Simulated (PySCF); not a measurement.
## Run report: F⁻, atomic calculation

- system: F⁻, configuration 1s2 2s2 2p6, multiplicity 1.
- method: unrestricted HSE06, x2c-QZVPPall plus 1 even-tempered diffuse shell per l, spin-free X2C-1e, Gaussian nucleus (PySCF)

Input:
```python
from pyscf import gto, scf, dft, mp, cc
import basis_set_exchange as bse
mol = gto.M(atom="F 0 0 0", charge=-1, spin=0, symmetry="D2h",
            basis=gto.basis.parse(bse.get_basis("x2c-QZVPPall", elements=["F"], fmt="nwchem", augment_diffuse=1)),
            nucmod="G")
mf = dft.UKS(mol, xc="HSE06").sfx2c1e()
mf.irrep_nelec = {'Ag': (2, 2), 'B1u': (1, 1), 'B2u': (1, 1), 'B3u': (1, 1)}
mf.kernel()
```

The script is an equivalent of what the driver set up; the driver started from orbitals of its own, so the log can be shorter than this script's would be, and it computed the properties (radii, ⟨L²⟩, response) afterwards. It held the occupations shell by shell, which the script's counts by irreducible representation don't always enforce.

Output (extracts):
```
damping factor = 0
level_shift factor = 0
DIIS = <class 'pyscf.scf.diis.CDIIS'>
diis_start_cycle = 1
diis_space = 10
diis_damp = 0
SCF conv_tol = 1e-09
SCF conv_tol_grad = None
number electrons alpha = 5  beta = 5
XC functionals = HSE06
    J. Heyd, G. E. Scuseria, and M. Ernzerhof.,  J. Chem. Phys. 118, 8207 (2003)
    J. Heyd, G. E. Scuseria, and M. Ernzerhof.,  J. Chem. Phys. 124, 219906 (2006)
    A. V. Krukau, O. A. Vydrov, A. F. Izmaylov, and G. E. Scuseria.,  J. Chem. Phys. 125, 224106 (2006)
cycle= 1 E= -99.8960865057342  delta_E= -0.0047  |g|= 0.0817  |ddm|= 0.146
cycle= 2 E= -99.8876433069844  delta_E= 0.00844  |g|= 0.19  |ddm|= 0.109
cycle= 3 E= -99.8986559869372  delta_E= -0.011  |g|= 0.0173  |ddm|= 0.0611
cycle= 4 E= -99.8987648536814  delta_E= -0.000109  |g|= 0.000115  |ddm|= 0.00802
cycle= 5 E= -99.8987648582659  delta_E= -4.58e-09  |g|= 7.35e-06  |ddm|= 4.6e-05
cycle= 6 E= -99.8987648582877  delta_E= -2.18e-11  |g|= 3.23e-07  |ddm|= 3.77e-06
converged SCF energy = -99.8987648582877  <S^2> = -8.8817842e-15  2S+1 = 1
```

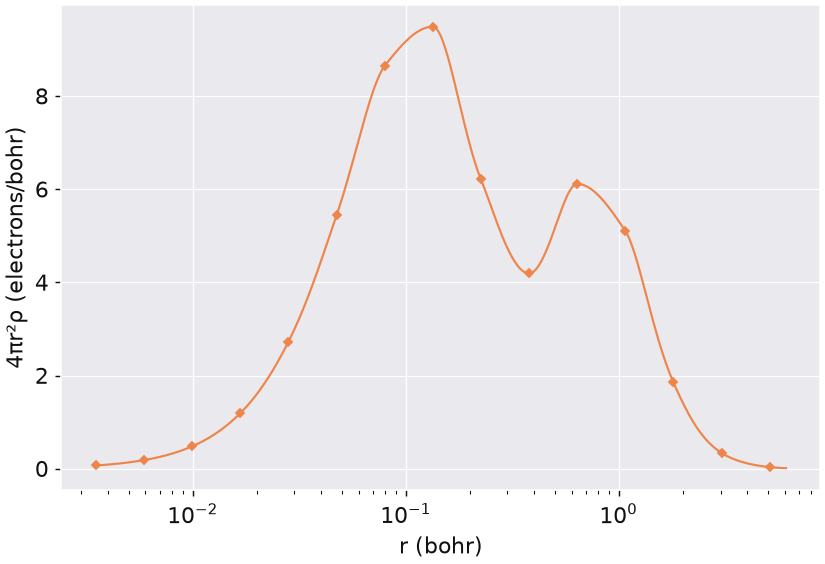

Spherically averaged radial density 4πr²ρ of the mean field; markers are the stored points, which are sparse, and the line is a monotone interpolation between them. The largest stored value is 9.49 electrons/bohr at r = 0.13 bohr. Root-mean-square radii of the shells: 1s 0.205, 2s 1.15, 2p 1.57 bohr. That of 2p is set by the basis, since the level lies above zero.

Results in brief:

- outcome: converged; a filled orbital lies above zero
- total energy: −99.898765 hartree
- SCF iterations: 6
- hardware: 1 CPU thread, shared host
- CPU time: 0.99 s (integrals apart)

Remarks:

The highest filled orbital (2p, 0.254 eV) lies above zero. That is common for anions, where the functional's self-interaction leaves the outer electrons unbound; only the finite basis holds them, so such levels depend on it.
